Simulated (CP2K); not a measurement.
# Near-edge X-ray absorption of maleic anhydride by TDDFT, part 2 of 2

Where do the core excitations of maleic anhydride lie (C K edge), and which settings decide that?

CP2K 2026.2; core excitations of maleic anhydride by linear-response TDDFT with core-valence separation.

So far. Step 2 (Geometry): The optimisation converged. Bond lengths (Å): O1–C2 1.207, C2–O3 1.417, C2–C7 1.486, O3–C4 1.420, C4–O5 1.207, C4–C6 1.487, C6–C7 1.340, C–H 1.086.

## (4) GW2X correction, C K edge

Level of this step: core excitations by linear-response TDDFT with core-valence separation, all-electron GAPW, PBEh(45%), GW2X correction of the core level (CP2K).

Changed: GW2X switched on. The orbitals of the earlier run with this functional and basis are copied in, so most of the SCF is skipped.

run.inp

```
&GLOBAL
  PROJECT mol
  RUN_TYPE ENERGY
  PRINT_LEVEL LOW
  PREFERRED_DIAG_LIBRARY SCALAPACK
&END GLOBAL
&FORCE_EVAL
  &DFT
    BASIS_SET_FILE_NAME EMSL_BASIS_SETS
    POTENTIAL_FILE_NAME POTENTIAL
    AUTO_BASIS RI_XAS MEDIUM
    CHARGE 0
    &MGRID
      CUTOFF 300
      REL_CUTOFF 50
      NGRIDS 5
    &END MGRID
    &QS
      METHOD GAPW
    &END QS
    &POISSON
      PERIODIC NONE
      PSOLVER WAVELET
    &END POISSON
    &SCF
      SCF_GUESS RESTART
      EPS_SCF 1.0E-07
      MAX_SCF 60
    &END SCF
    &XC
      &XC_FUNCTIONAL
        &HYB_GGA_XC_PBEH
          _BETA 0.45
        &END HYB_GGA_XC_PBEH
      &END XC_FUNCTIONAL
      &HF
        FRACTION 0.45
        &MEMORY
          MAX_MEMORY 6000
        &END MEMORY
      &END HF
    &END XC
    &XAS_TDP
      &DONOR_STATES
        DEFINE_EXCITED BY_INDEX
        ATOM_LIST 2 6
        STATE_TYPES 1s 1s
        N_SEARCH 7
        LOCALIZE
      &END DONOR_STATES
      TAMM_DANCOFF T
      N_EXCITED 30
      GRID C 150 200
      &KERNEL
        RI_REGION 3
        &XC_FUNCTIONAL
          &HYB_GGA_XC_PBEH
            _BETA 0.45
          &END HYB_GGA_XC_PBEH
        &END XC_FUNCTIONAL
        &EXACT_EXCHANGE
          FRACTION 0.45
        &END EXACT_EXCHANGE
      &END KERNEL
      &GW2X
      &END GW2X
    &END XAS_TDP
    &LOCALIZE
    &END LOCALIZE
  &END DFT
  &SUBSYS
    &CELL
      ABC 13 13 13
      PERIODIC NONE
    &END CELL
    &TOPOLOGY
      &CENTER_COORDINATES
      &END CENTER_COORDINATES
    &END TOPOLOGY
    &COORD
      O     2.472128    0.321985    0.198534
      C     1.269748    0.250444    0.119402
      O     0.423285    1.375241    0.284035
      C    -0.911846    0.920329    0.119714
      O    -1.868291    1.653120    0.198919
      C    -0.866480   -0.541496   -0.150527
      C     0.414342   -0.934341   -0.150755
      H    -1.769798   -1.123202   -0.309661
      H     0.836912   -1.922079   -0.309661
    &END COORD
    &KIND O
      BASIS_SET aug-cc-pVDZ
      POTENTIAL ALL
    &END KIND
    &KIND C
      BASIS_SET aug-cc-pVDZ
      POTENTIAL ALL
    &END KIND
    &KIND H
      BASIS_SET aug-cc-pVDZ
      POTENTIAL ALL
    &END KIND
  &END SUBSYS
&END FORCE_EVAL
```

Command:

```console
$ OMP_NUM_THREADS=4 cp2k.psmp -i run.inp -o run.out
```

Numbers of over 12 decimals in the logs are rounded to 6 here.

Output:

```text
 [... SCF ...]
 Total energy:                                              -378.937450
 [...]
  # Start of calculations for donor state of type 1s for atom   2 of kind C
    The following localized MO(s) have been associated with the donor state(s)
    based on the overlap with the components of a minimal STO basis:
                                             Spin   MO index     overlap(sum)
                                                1          5          0.99836
    The next best overlap for spin 1 is 0.00000 for MO with index    1
    Mulliken population analysis retricted to the associated MO(s) yields:
                                                  Spin  MO index     charge
                                                     1         5      0.999
    - GW2X correction for donor MO with spin  1 and MO index    5:
                             iteration                convergence (eV)
                                     1                       11.217986
                                     2                        1.316722
                                     3                        0.008545
      Final GW2X shift for this donor MO (eV):   6.550686
    Calculations done:
    First singlet XAS excitation energy (eV):                289.572257
    Ionization potentials for XPS (GW2X):                    297.438696
  # Start of calculations for donor state of type 1s for atom   6 of kind C
    The following localized MO(s) have been associated with the donor state(s)
    based on the overlap with the components of a minimal STO basis:
                                             Spin   MO index     overlap(sum)
                                                1          6          0.98346
    The next best overlap for spin 1 is 0.00000 for MO with index    1
    Mulliken population analysis retricted to the associated MO(s) yields:
                                                  Spin  MO index     charge
                                                     1         6      0.982
    - GW2X correction for donor MO with spin  1 and MO index    6:
                             iteration                convergence (eV)
                                     1                       11.149634
                                     2                        1.888751
                                     3                        0.021960
                                     4                        0.000003
      Final GW2X shift for this donor MO (eV):   6.048700
    Calculations done:
    First singlet XAS excitation energy (eV):                286.426273
    Ionization potentials for XPS (GW2X):                    294.189004
  !===========================================================================!
  !     End of TDDFPT driven X-rays absorption spectroscopy calculations      !
  !===========================================================================!
 ENERGY| Total FORCE_EVAL ( QS ) energy [hartree]           -377.253430
```

Elapsed: 27 s, on 4 threads of Arm Neoverse N1, shared host; peak memory 2.1 GiB.

The closing ENERGY line (-377.253 Ha) differs from the SCF total energy (-378.937 Ha); it is printed after the GW2X step and isn't used here.

Against PBEh(45%) in aug-cc-pVDZ, the leading lines move by +6.55 eV (C2, to 289.57) and +6.05 eV (C6, to 286.43).

```tsv
atom	GW2X shift (eV)	core ionisation energy (eV)	leading line (eV)	term value (eV)
C2	6.55	297.44	289.57	7.87
C6	6.05	294.19	286.43	7.76
```

## (5) Another basis, C K edge

Changed: basis from aug-cc-pVDZ to aug-pc-1.

run.inp

```
&GLOBAL
  PROJECT mol
  RUN_TYPE ENERGY
  PRINT_LEVEL LOW
  PREFERRED_DIAG_LIBRARY SCALAPACK
&END GLOBAL
&FORCE_EVAL
  &DFT
    BASIS_SET_FILE_NAME EMSL_BASIS_SETS
    POTENTIAL_FILE_NAME POTENTIAL
    AUTO_BASIS RI_XAS MEDIUM
    CHARGE 0
    &MGRID
      CUTOFF 300
      REL_CUTOFF 50
      NGRIDS 5
    &END MGRID
    &QS
      METHOD GAPW
    &END QS
    &POISSON
      PERIODIC NONE
      PSOLVER WAVELET
    &END POISSON
    &SCF
      SCF_GUESS ATOMIC
      EPS_SCF 1.0E-07
      MAX_SCF 60
    &END SCF
    &XC
      &XC_FUNCTIONAL
        &HYB_GGA_XC_PBEH
          _BETA 0.45
        &END HYB_GGA_XC_PBEH
      &END XC_FUNCTIONAL
      &HF
        FRACTION 0.45
        &MEMORY
          MAX_MEMORY 6000
        &END MEMORY
      &END HF
    &END XC
    &XAS_TDP
      &DONOR_STATES
        DEFINE_EXCITED BY_INDEX
        ATOM_LIST 2 6
        STATE_TYPES 1s 1s
        N_SEARCH 7
        LOCALIZE
      &END DONOR_STATES
      TAMM_DANCOFF T
      N_EXCITED 30
      GRID C 150 200
      &KERNEL
        RI_REGION 3
        &XC_FUNCTIONAL
          &HYB_GGA_XC_PBEH
            _BETA 0.45
          &END HYB_GGA_XC_PBEH
        &END XC_FUNCTIONAL
        &EXACT_EXCHANGE
          FRACTION 0.45
        &END EXACT_EXCHANGE
      &END KERNEL
    &END XAS_TDP
    &LOCALIZE
    &END LOCALIZE
  &END DFT
  &SUBSYS
    &CELL
      ABC 13 13 13
      PERIODIC NONE
    &END CELL
    &TOPOLOGY
      &CENTER_COORDINATES
      &END CENTER_COORDINATES
    &END TOPOLOGY
    &COORD
      O     2.472128    0.321985    0.198534
      C     1.269748    0.250444    0.119402
      O     0.423285    1.375241    0.284035
      C    -0.911846    0.920329    0.119714
      O    -1.868291    1.653120    0.198919
      C    -0.866480   -0.541496   -0.150527
      C     0.414342   -0.934341   -0.150755
      H    -1.769798   -1.123202   -0.309661
      H     0.836912   -1.922079   -0.309661
    &END COORD
    &KIND O
      BASIS_SET aug-pc-1
      POTENTIAL ALL
    &END KIND
    &KIND C
      BASIS_SET aug-pc-1
      POTENTIAL ALL
    &END KIND
    &KIND H
      BASIS_SET aug-pc-1
      POTENTIAL ALL
    &END KIND
  &END SUBSYS
&END FORCE_EVAL
```

Output:

```text
 [... SCF ...]
 Total energy:                                              -378.826458
 [...]
  # Start of calculations for donor state of type 1s for atom   2 of kind C
    The following localized MO(s) have been associated with the donor state(s)
    based on the overlap with the components of a minimal STO basis:
                                             Spin   MO index     overlap(sum)
                                                1          5          0.99521
[...]
Mulliken population analysis retricted to the associated MO(s) yields:
                                                  Spin  MO index     charge
                                                     1         6      0.989
    Calculations done:
    First singlet XAS excitation energy (eV):                280.061598
  !===========================================================================!
  !     End of TDDFPT driven X-rays absorption spectroscopy calculations      !
  !===========================================================================!
 ENERGY| Total FORCE_EVAL ( QS ) energy [hartree]           -378.826458
```

Run time: 72 s. Hardware: 4 threads; peak memory 2 GiB.

Against PBEh(45%) in aug-cc-pVDZ, the leading lines move by -0.21 eV (C2, to 282.81) and -0.32 eV (C6, to 280.06); the strength of C2's goes from 0.0559 to 0.0593.

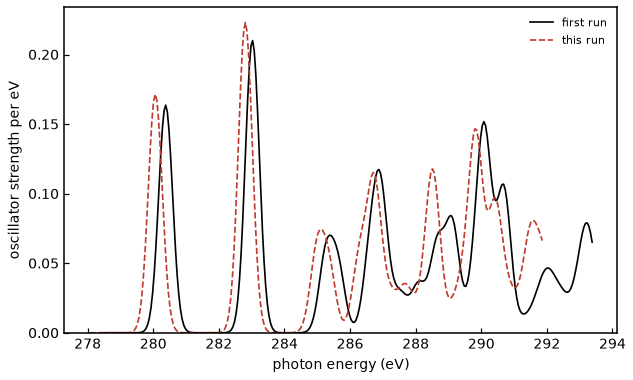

This run beside the first.

## (6) The C K edge level by level

```tsv
level	exact exchange (%)	C2 (eV)	C6 (eV)
PBEh(45%)	45	283.02	280.38
PBEh(45%) + GW2X	45	289.57	286.43
```

Leading lines.

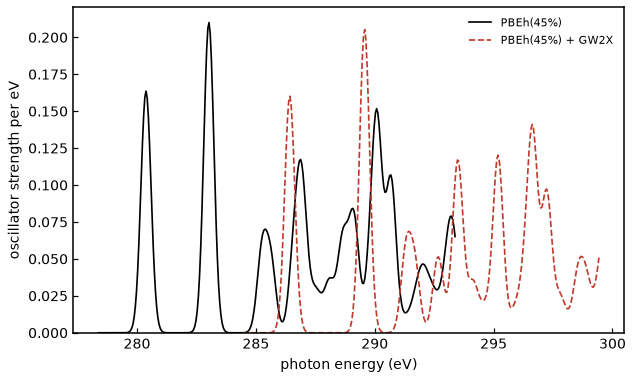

The spectrum at each level.

## (7) Outcome

| Property | Result |
| --- | --- |
| C 1s ionisation energy, PBEh(45%) + GW2X | C2 297.44 and C6 294.19 eV |
| C K edge, leading lines, PBEh(45%) + GW2X | C2 289.57 eV and C6 286.43 eV |

**Reading.** At PBEh(45%) + GW2X the leading lines run from C6 (bonded to 2 C and H) to C2 (bonded to C and 2 O) over 3.14 eV. Lines are vertical, at one geometry, with no vibrational structure. GW2X ionisation energies and lines can be off by 1 to 2 eV either way, and a good line position may hide errors that cancel. These values hold no scalar relativity, about 0.1 eV for C 1s. Rydberg lines, and the discretised continuum above threshold, depend on the basis and the box.

[Banner, clock and machine lines of the logs are left out without a mark of their own.]

[Logs are printed without paths, hosts, clocks, repeated set-up lines and the standing remarks that a program may print on its own settings, such as how far it seeks lower states.]

[Hosts, paths, dates, database ids (printed as entryN), source tags and the programs' standing remarks are cut or masked in the printed files.]
